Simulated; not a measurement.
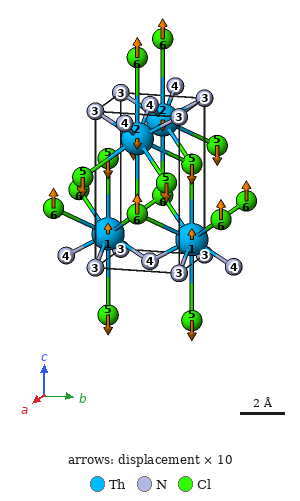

A relaxation of crystalline ThNCl (built on the PbFCl type) (coarse preliminary run). The starting structure is drawn; orange arrows show the displacements (the part carried along by the change of the cell is left out), 10 times their true length.

A ball-and-stick model of the cell of the calculation, seen slightly off an axis.

Case: volume 19.329 Å^3/atom.

Computed with an electronic-structure code, DFT PBEsol, scalar-relativistic, plane waves, PAW.

Input file:
```yaml
crystal:
  lattice:
    - [3.9842353206, 0.0, 0.0]
    - [0.0, 3.9842353206, 0.0]
    - [0.0, 0.0, 7.3060231092]
  atoms:
    - { symbol: Th, position: [0.5, 0.0, 0.1566604538] }
    - { symbol: Th, position: [0.0, 0.5, 0.8433395462] }
    - { symbol: "N", position: [0.0, 0.0, 0.0] }
    - { symbol: "N", position: [0.5, 0.5, 0.0] }
    - { symbol: Cl, position: [0.5, 0.0, 0.638147599] }
    - { symbol: Cl, position: [0.0, 0.5, 0.361852401] }
basis:
  ecutwfc: 420
  ecutrho_ratio: 4
kpoints:
  mp_grid: { grid: [4, 4, 4] }
hamiltonian:
  xc: pbesol
scf:
  occupations: { method: gaussian, width: 0.05 }
output:
  forces: true
  stress: true
  eigenvalues: true
relax:
  f_tol: 0.04
  max_steps: 40
  cell: { stress_tol: 0.4, fix: [volume] }
```

Which element moves most?

Chlorine: up to 0.097 Å, against 0.055 Å for thorium.

What did the optimiser do to the structure, and how much energy did it gain?

The largest moves relative to the cell, 0.097 Å, are those of Cl5 and Cl6. Cl6 goes along +c. By element the largest moves are Cl 0.097 Å, Th 0.055 Å. N stays in place. The drawn cell changes at constant volume: a = b 3.984 → 4.065 Å (+2.0 %), c 7.306 → 7.019 Å (−3.9 %). Near-neighbour distances that change, for instance: Th1–Cl5 3.518 → 3.227 Å, Th1–Cl6 3.191 → 3.234 Å, Th1–N3 2.298 → 2.337 Å. The space group stays P4/nmm (No. 129). After 4 accepted moves (6 points after the start) the energy has fallen by 17.0 meV per atom. Largest force component: 1.1 eV/Å at the start, 0.015 eV/Å at the end. Pressure: 2.26 GPa at the start and −2.31 GPa at the end. The line search rejected the trial step at point 1 of the run. At 1 point the geometry stayed and the basis and grid were re-selected for the new cell (energy shift of 0.2 meV per atom at most each time).

The PBEsol fixed-volume relaxation behind this (6 atoms in its input) took 16 s of wall time on 4 threads (processor not recorded). The program was a development build.
